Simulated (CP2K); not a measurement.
# Inner-shell spectrum of trifluoromethylacetaldehyde, part 3 of 3

Aim: the absorption lines of gas-phase trifluoromethylacetaldehyde (C K edge), atom by atom, and how they depend on functional, basis and the core-level correction.

CP2K 2026.2; core excitations of trifluoromethylacetaldehyde by linear-response TDDFT with core-valence separation.

So far. Step 5 (Another functional, C K edge): Against PBEh(45%) in aug-cc-pVDZ, the leading lines move by -0.01 eV (C2, to 281.63), +2.03 eV (C3, to 287.03) and +2.12 eV (C4, to 291.98); the strength of C2's goes from 0.0685 to 0.0370. The next line of C2 over the strength cut lies 4.20 eV higher, against 5.56. Step 6 (GW2X on another functional, C K edge): Against PBEh(45%) in aug-cc-pVDZ, the leading lines move by +4.54 eV (C2, to 286.18), +6.00 eV (C3, to 291.00) and +6.63 eV (C4, to 296.49).

## Step 7: Another basis, C K edge

Level of this step: core excitations by linear-response TDDFT with core-valence separation, all-electron GAPW, PBEh(45%) (CP2K).

Changed: basis from aug-cc-pVDZ to pc-1.

run.inp

```
&GLOBAL
  PROJECT mol
  RUN_TYPE ENERGY
  PRINT_LEVEL LOW
  PREFERRED_DIAG_LIBRARY SCALAPACK
&END GLOBAL
&FORCE_EVAL
  &DFT
    BASIS_SET_FILE_NAME EMSL_BASIS_SETS
    POTENTIAL_FILE_NAME POTENTIAL
    AUTO_BASIS RI_XAS MEDIUM
    CHARGE 0
    &MGRID
      CUTOFF 300
      REL_CUTOFF 50
      NGRIDS 5
    &END MGRID
    &QS
      METHOD GAPW
    &END QS
    &POISSON
      PERIODIC NONE
      PSOLVER WAVELET
    &END POISSON
    &SCF
      SCF_GUESS ATOMIC
      EPS_SCF 1.0E-07
      MAX_SCF 60
    &END SCF
    &XC
      &XC_FUNCTIONAL
        &HYB_GGA_XC_PBEH
          _BETA 0.45
        &END HYB_GGA_XC_PBEH
      &END XC_FUNCTIONAL
      &HF
        FRACTION 0.45
        &MEMORY
          MAX_MEMORY 4800
        &END MEMORY
      &END HF
    &END XC
    &XAS_TDP
      &DONOR_STATES
        DEFINE_EXCITED BY_INDEX
        ATOM_LIST 2 3 4
        STATE_TYPES 1s 1s 1s
        N_SEARCH 7
        LOCALIZE
      &END DONOR_STATES
      TAMM_DANCOFF T
      N_EXCITED 30
      GRID C 150 200
      &KERNEL
        RI_REGION 3
        &XC_FUNCTIONAL
          &HYB_GGA_XC_PBEH
            _BETA 0.45
          &END HYB_GGA_XC_PBEH
        &END XC_FUNCTIONAL
        &EXACT_EXCHANGE
          FRACTION 0.45
        &END EXACT_EXCHANGE
      &END KERNEL
    &END XAS_TDP
    &LOCALIZE
    &END LOCALIZE
  &END DFT
  &SUBSYS
    &CELL
      ABC 13 13 13
      PERIODIC NONE
    &END CELL
    &TOPOLOGY
      &CENTER_COORDINATES
      &END CENTER_COORDINATES
    &END TOPOLOGY
    &COORD
      O     2.392965    0.171363   -0.576719
      C     1.390436    0.335131    0.088929
      C     0.195617   -0.593815   -0.002792
      C    -1.112455    0.158010   -0.076952
      F    -2.164025   -0.714642   -0.126703
      F    -1.278163    0.967482    1.023282
      F    -1.187157    0.965942   -1.185451
      H     1.308125    1.173446    0.819462
      H     0.296983   -1.252605   -0.872457
      H     0.157676   -1.210311    0.909401
    &END COORD
    &KIND O
      BASIS_SET pc-1
      POTENTIAL ALL
    &END KIND
    &KIND C
      BASIS_SET pc-1
      POTENTIAL ALL
    &END KIND
    &KIND F
      BASIS_SET pc-1
      POTENTIAL ALL
    &END KIND
    &KIND H
      BASIS_SET pc-1
      POTENTIAL ALL
    &END KIND
  &END SUBSYS
&END FORCE_EVAL
```

Launch:

```
OMP_NUM_THREADS=2 cp2k.psmp -i run.inp -o run.out
```

Numbers of over 12 decimals in the logs are rounded to 6 here.

The log of the run:

```text
 [... SCF ...]
 Total energy:                                              -490.276517
 [...]
  # Start of calculations for donor state of type 1s for atom   3 of kind C
    The following localized MO(s) have been associated with the donor state(s)
    based on the overlap with the components of a minimal STO basis:
                                             Spin   MO index     overlap(sum)
                                                1          7          0.99810
[...]
Mulliken population analysis retricted to the associated MO(s) yields:
                                                  Spin  MO index     charge
                                                     1         6      1.000
    Calculations done:
    First singlet XAS excitation energy (eV):                281.332130
  !===========================================================================!
  !     End of TDDFPT driven X-rays absorption spectroscopy calculations      !
  !===========================================================================!
 ENERGY| Total FORCE_EVAL ( QS ) energy [hartree]           -490.276517
```

Elapsed: 48 s, on 2 threads of Arm Neoverse V1, shared host; peak memory 1.3 GiB; 77 s of CPU time.

Against PBEh(45%) in aug-cc-pVDZ, the leading lines move by -0.31 eV (C2, to 281.33), +0.06 eV (C3, to 285.06) and -0.19 eV (C4, to 289.67); the strength of C2's goes from 0.0685 to 0.0734. The next line of C2 over the strength cut lies 6.15 eV higher, against 5.56.

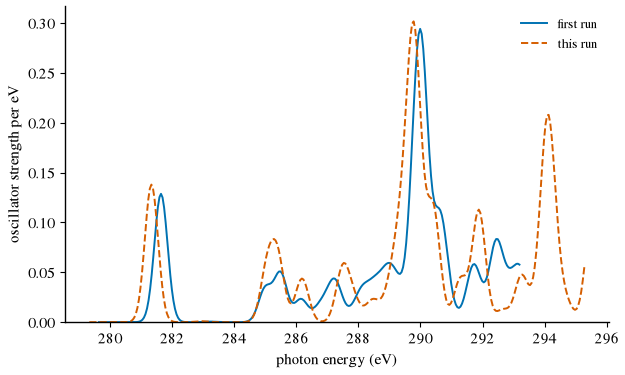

This run beside the first.

## Step 8: Full TDDFT, C K edge

Changed: the Tamm–Dancoff approximation dropped. The orbitals of the earlier run with this functional and basis are copied in, so most of the SCF is skipped.

run.inp

```
&GLOBAL
  PROJECT mol
  RUN_TYPE ENERGY
  PRINT_LEVEL LOW
  PREFERRED_DIAG_LIBRARY SCALAPACK
&END GLOBAL
&FORCE_EVAL
  &DFT
    BASIS_SET_FILE_NAME EMSL_BASIS_SETS
    POTENTIAL_FILE_NAME POTENTIAL
    AUTO_BASIS RI_XAS MEDIUM
    CHARGE 0
    &MGRID
      CUTOFF 300
      REL_CUTOFF 50
      NGRIDS 5
    &END MGRID
    &QS
      METHOD GAPW
    &END QS
    &POISSON
      PERIODIC NONE
      PSOLVER WAVELET
    &END POISSON
    &SCF
      SCF_GUESS RESTART
      EPS_SCF 1.0E-07
      MAX_SCF 60
    &END SCF
    &XC
      &XC_FUNCTIONAL
        &HYB_GGA_XC_PBEH
          _BETA 0.45
        &END HYB_GGA_XC_PBEH
      &END XC_FUNCTIONAL
      &HF
        FRACTION 0.45
        &MEMORY
          MAX_MEMORY 4800
        &END MEMORY
      &END HF
    &END XC
    &XAS_TDP
      &DONOR_STATES
        DEFINE_EXCITED BY_INDEX
        ATOM_LIST 2 3 4
        STATE_TYPES 1s 1s 1s
        N_SEARCH 7
        LOCALIZE
      &END DONOR_STATES
      TAMM_DANCOFF F
      N_EXCITED 30
      GRID C 150 200
      &KERNEL
        RI_REGION 3
        &XC_FUNCTIONAL
          &HYB_GGA_XC_PBEH
            _BETA 0.45
          &END HYB_GGA_XC_PBEH
        &END XC_FUNCTIONAL
        &EXACT_EXCHANGE
          FRACTION 0.45
        &END EXACT_EXCHANGE
      &END KERNEL
    &END XAS_TDP
    &LOCALIZE
    &END LOCALIZE
  &END DFT
  &SUBSYS
    &CELL
      ABC 13 13 13
      PERIODIC NONE
    &END CELL
    &TOPOLOGY
      &CENTER_COORDINATES
      &END CENTER_COORDINATES
    &END TOPOLOGY
    &COORD
      O     2.392965    0.171363   -0.576719
      C     1.390436    0.335131    0.088929
      C     0.195617   -0.593815   -0.002792
      C    -1.112455    0.158010   -0.076952
      F    -2.164025   -0.714642   -0.126703
      F    -1.278163    0.967482    1.023282
      F    -1.187157    0.965942   -1.185451
      H     1.308125    1.173446    0.819462
      H     0.296983   -1.252605   -0.872457
      H     0.157676   -1.210311    0.909401
    &END COORD
    &KIND O
      BASIS_SET aug-cc-pVDZ
      POTENTIAL ALL
    &END KIND
    &KIND C
      BASIS_SET aug-cc-pVDZ
      POTENTIAL ALL
    &END KIND
    &KIND F
      BASIS_SET aug-cc-pVDZ
      POTENTIAL ALL
    &END KIND
    &KIND H
      BASIS_SET aug-cc-pVDZ
      POTENTIAL ALL
    &END KIND
  &END SUBSYS
&END FORCE_EVAL
```

The log of the run:

```text
 [... SCF ...]
 Total energy:                                              -490.455002
 [...]
  # Start of calculations for donor state of type 1s for atom   3 of kind C
    The following localized MO(s) have been associated with the donor state(s)
    based on the overlap with the components of a minimal STO basis:
                                             Spin   MO index     overlap(sum)
                                                1          7          0.99014
[...]
Mulliken population analysis retricted to the associated MO(s) yields:
                                                  Spin  MO index     charge
                                                     1         6      0.995
    Calculations done:
    First singlet XAS excitation energy (eV):                281.637359
  !===========================================================================!
  !     End of TDDFPT driven X-rays absorption spectroscopy calculations      !
  !===========================================================================!
 ENERGY| Total FORCE_EVAL ( QS ) energy [hartree]           -490.455002
```

Elapsed: 34 s, on 2 threads; peak memory 1.9 GiB; 61 s of CPU time.

Against PBEh(45%) in aug-cc-pVDZ, the leading lines stay where they were.

## Step 9: The C K edge level by level

```csv
level,exact exchange (%),C2 (eV),C3 (eV),C4 (eV)
PBEh(45%),45,281.64,285.00,289.86
BHandHLYP,50,281.63,287.03,291.98
PBEh(45%) + GW2X,45,288.61,291.40,296.78
BHandHLYP + GW2X,50,286.18,291.00,296.49
```

Leading lines.

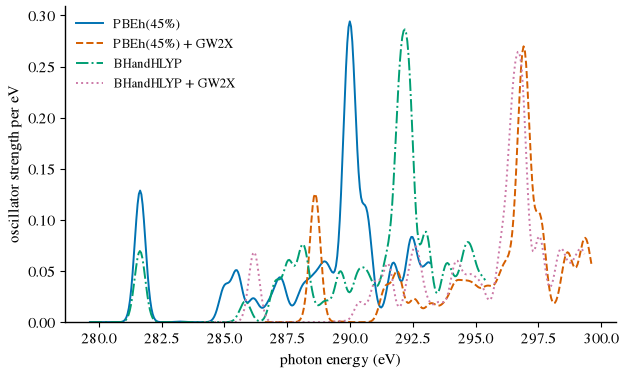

The spectrum at each level.

## Step 10: Summary of results

```
C 1s ionisation energy, PBEh(45%) + GW2X  : C2 296.37, C3 293.92 and C4 300.66 eV
C K edge, leading lines, PBEh(45%) + GW2X : C2 288.61 eV, C3 291.40 eV and C4 296.78 eV
```

In words: With GW2X the ionisation energy of C2 follows the functional less (296.37 and 296.49 eV) than the term value does (7.76 and 10.31 eV). At the C K edge the leading line of C2 moves from 281.6 eV (PBEh(45%)) to 281.6 eV (BHandHLYP); with GW2X it lies at 288.6 eV (PBEh(45%)) and 286.2 eV (BHandHLYP). At PBEh(45%) + GW2X the leading lines run from C2 (bonded to C, O and H) to C4 (bonded to C and 3 F) over 8.17 eV. Lines are vertical, at one geometry, with no vibrational structure. GW2X ionisation energies and lines can be off by 1 to 2 eV either way, and a good line position may hide errors that cancel. These values hold no scalar relativity, about 0.1 eV for C 1s. Rydberg lines, and the discretised continuum above threshold, depend on the basis and the box.

[Banner, clock and machine lines of the logs are left out without a mark of their own.]

[Logs are printed without paths, hosts, clocks, repeated set-up lines and the standing remarks that a program may print on its own settings, such as how far it seeks lower states.]

[Hosts, paths, dates, database ids (printed as entryN), source tags and the programs' standing remarks are cut or masked in the printed files.]
